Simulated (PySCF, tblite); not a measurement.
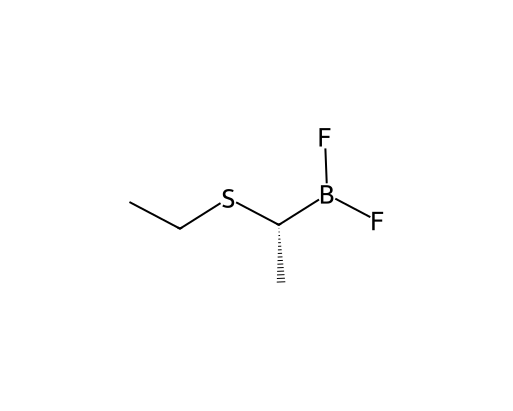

Give its SMILES.

Answer. CCS[C@@H](C)B(F)F

Give the formula, hydrogens included.

Answer. C4H9BF2S.

An optimisation with GFN2-xTB gave a structure of which point group?

Answer. C1.

More results for the same structure follow; atom numbers are the same in all pictures, views and colours differ. Computed geometry: GFN2-xTB optimisation. A GFN2-xTB frequency run at this geometry shows a minimum.

## Polarisability

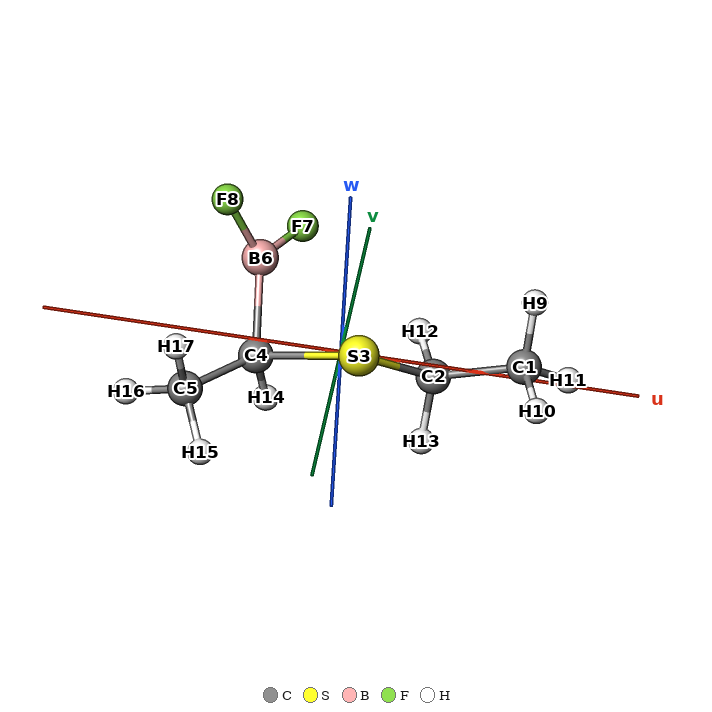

The lines u, v and w are the principal axes of the static dipole polarisability. A GFN2-xTB frequency run at this geometry shows a minimum. Method: CAM-B3LYP/def2-SVPD (PySCF 2.14.0).

Along which axis is the molecule most polarisable, and along which least?

Answer. Most along u (close to the long direction C1···C5), least along v.

Give the three principal values.

Answer. u 104.2, v 71.8, w 77.8 bohr³; mean 84.6, anisotropy 29.8 bohr³.

## Bond orders

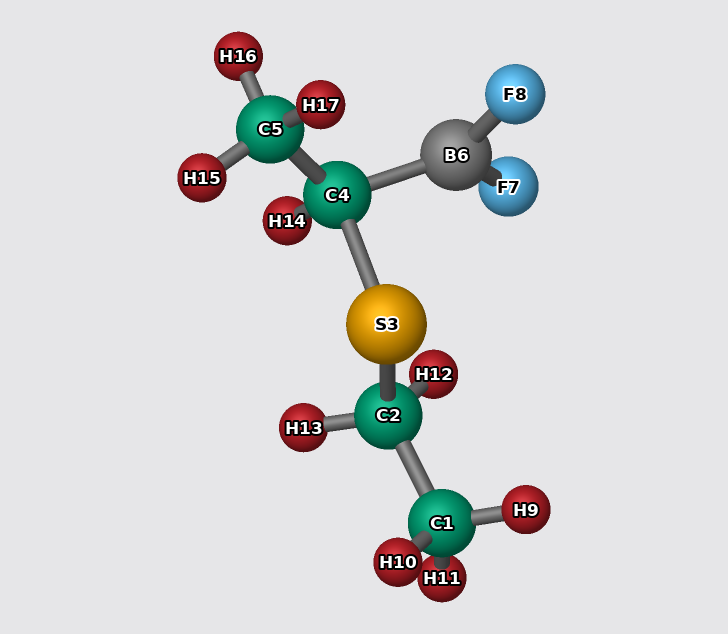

The thickness of each stick grows with its Mayer bond order. A GFN2-xTB frequency run at this geometry shows a minimum. Method: PBE0/pcSseg-1 (PySCF 2.14.0).

List the Mayer bond orders of C1–C2, C2–S3, S3–C4, C4–C5, C4–B6, B6–F7, B6–F8 (bonds between heavy atoms, one of each equivalent set).

```json
{"bond": "C1–C2", "Mayer order": "1.05", "length (Å)": "1.517"}
{"bond": "C2–S3", "Mayer order": "0.97", "length (Å)": "1.835"}
{"bond": "S3–C4", "Mayer order": "0.95", "length (Å)": "1.873"}
{"bond": "C4–C5", "Mayer order": "1.02", "length (Å)": "1.519"}
{"bond": "C4–B6", "Mayer order": "0.90", "length (Å)": "1.569"}
{"bond": "B6–F7", "Mayer order": "1.07", "length (Å)": "1.327"}
{"bond": "B6–F8", "Mayer order": "1.11", "length (Å)": "1.320"}
```

## Excitation

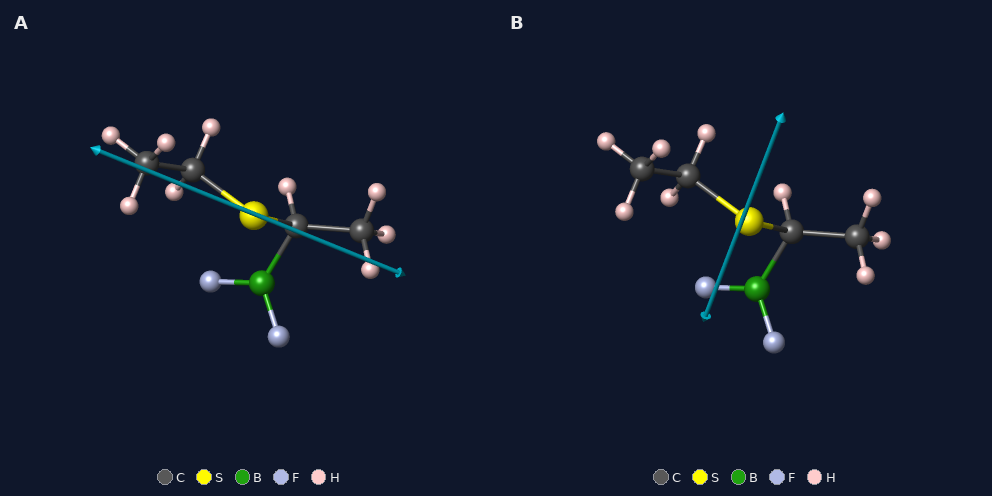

The double arrows show the directions of two transition dipoles from the ground state (lengths mean nothing). A GFN2-xTB frequency run at this geometry shows a minimum. Level of theory: TDDFT CAM-B3LYP/def2-SVPD, vertical, gas phase, core orbitals frozen in the response (PySCF 2.14.0).

One belongs to singlet state 2 and one to singlet state 7. Which is which?

Answer. A: state 7, 7.69 eV (161 nm), oscillator strength 0.045, of mixed character, with the largest part HOMO → LUMO+5 (weight 0.26).
B: state 2, 6.35 eV (195 nm), oscillator strength 0.064, of mixed character, with the largest part HOMO → LUMO+2 (weight 0.48).

The geometry is semi-empirical. Around B such bond lengths and angles can be off by a tenth of an ångström or more and by several degrees, and values that hang on the shape move with them.

Wall times with 17 atoms in the input: PBE0/pcSseg-1 NMR shielding in PySCF, 37 s; TDDFT CAM-B3LYP/def2-SVPD in PySCF, 76 s. They ran on one thread of Arm Neoverse V1. The hosts were shared with other jobs, which can slow a run.
